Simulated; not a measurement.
# GaH5NO (doublet): what the fields show

Input file:

```
crystal:
  periodic: [false, false, false]
  atoms:
    - { symbol: Ga, position_ang: [0.0, 0.0, 0.0] }
    - { symbol: H, position_ang: [0.0, 0.0, 1.82] }
    - { symbol: O, position_ang: [1.5501, 0.0, -0.895] }
    - { symbol: H, position_ang: [1.85, -0.9519, -1.0499] }
    - { symbol: H, position_ang: [-1.3596, 0.0, -0.785] }
    - { symbol: "N", position_ang: [0.0, 0.0, 3.18] }
    - { symbol: H, position_ang: [-0.496, -0.7725, 3.71] }
    - { symbol: H, position_ang: [0.496, 0.7725, 3.71] }
magnetization:
  spin_polarized: true
  initial_magnetization: 1
basis:
  gaussian: { orbitals: def2-SVP }
hamiltonian:
  xc: b3lyp
  dispersion: d4
relax:
  f_tol: 0.15
  max_steps: 25
  restrain:
    - { distance: [1, 5], at: 2.26, k: 30.0 }
    - { distance: [0, 1], at: 1.57, k: 30.0 }
output:
  orbitals: {}
```

Command:

```sh
dft run input.yaml --threads 2 --pin off --max-ram 3072MiB --backend cpu --events-out ev --progress --plain --runs-dir out
```

The fields are those of the run's last geometry, not of the input's.

Not at a stationary point (largest force 0.7 eV/Å).

The calculation used UKS B3LYP-D4/def2-SVP.

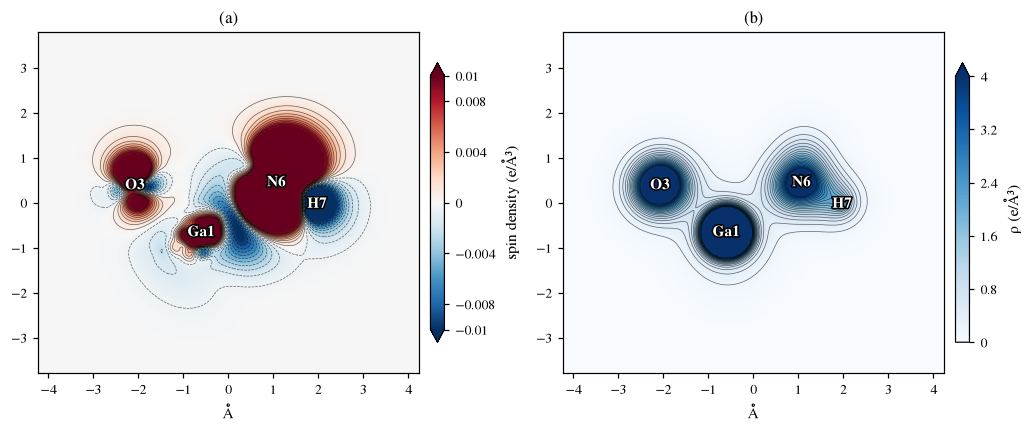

Figure 1. (a) spin density (α minus β); (b) total electron density on the plane of atoms Ga1, N6 and H7.

Interpret the plot.

- The plane passes through Ga, O, N and H nuclei.
- Ga–O (1.81 Å): ρ at the midpoint is about 0.83 e/Å³.
- Ga–N (2.00 Å): ρ at the midpoint is about 0.59 e/Å³.
- N–H (1.02 Å): ρ is about 2.8 e/Å³ halfway.
- The unpaired spin (1 electron) lies mostly on N6 (about 0.6), H2 (about 0.2) and Ga1 (about 0.1), in electrons by Hirshfeld's partition.

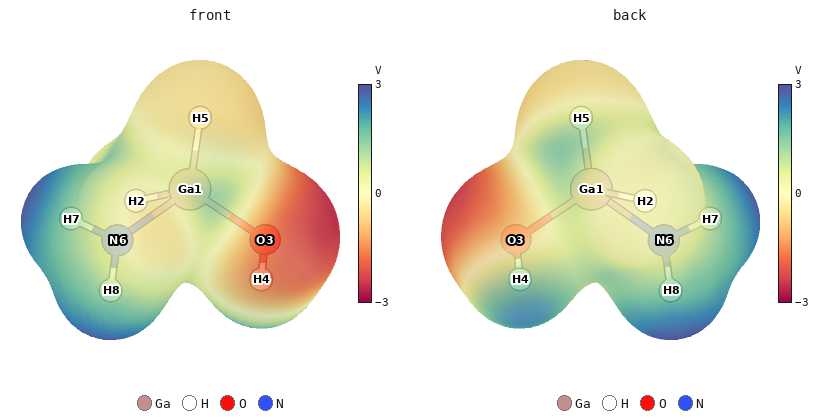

Figure 2. The electrostatic potential painted on the density surface at 0.004 e/bohr³, seen from the front and from behind; the colour scale runs from red (negative) to blue (positive).

Describe the electrostatic potential map.

The most negative region (about −2.5 V) lies over O3, the most positive (about +2.8 V) over H7 and H8. O3 is a likely acceptor of a hydrogen bond.

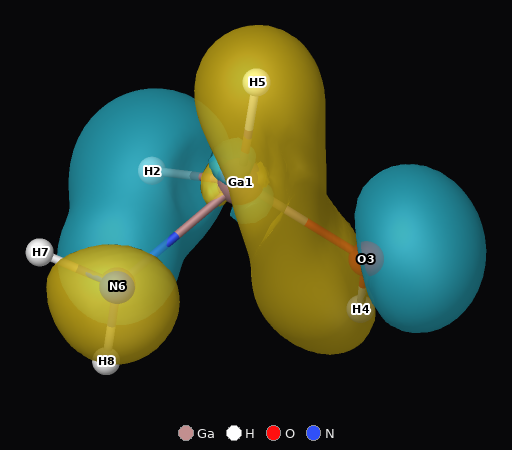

Figure 3. The HOMO−1 (β) at ±0.1 Å⁻³ᐟ² (yellow and cyan are the two phases), seen at a tilt.

Describe this orbital and give its energy.

Its weight (Hirshfeld) is mainly on O3 (about 50 %), Ga1 (about 15 %), H2 (about 15 %) and N6 (about 10 %). Its energy is −7.76 eV.

Time and hardware: a run of the B3LYP-D4/def2-SVP relaxation behind this (8 atoms in its input) took 73 s of wall time on 2 threads of Arm Neoverse V1, with a peak memory of 0.23 GiB. The host was shared, and the program was a development build.
